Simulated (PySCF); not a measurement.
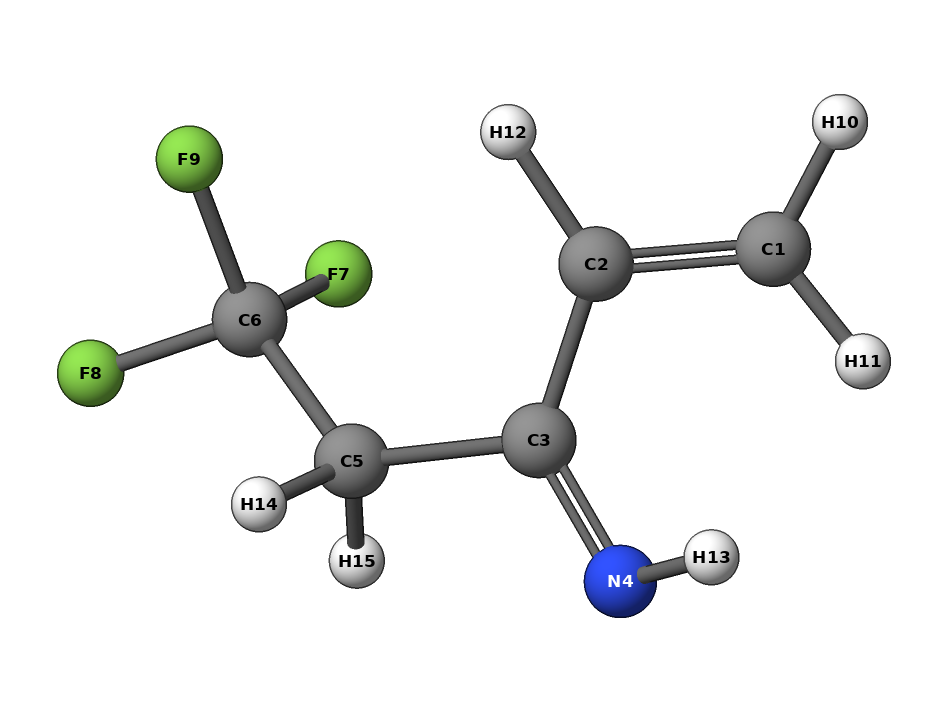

The questions are on isotropic NMR shieldings of the H atoms. Geometry: a frame of a GFN2-xTB molecular-dynamics simulation, not a minimum. Method: GIAO PBE0/pcSseg-1 NMR shielding, non-relativistic, gas phase (PySCF 2.14.0).

List the isotropic NMR shieldings of the H atoms.

```csv
atom,σ (ppm)
H10,26.04
H11,25.27
H12,22.77
H13,20.80
H14,28.39
H15,27.92
```

Cost: the PBE0/pcSseg-1 NMR shielding run behind this (15 atoms in its input) took 72 s of wall time on one thread (processor not recorded).
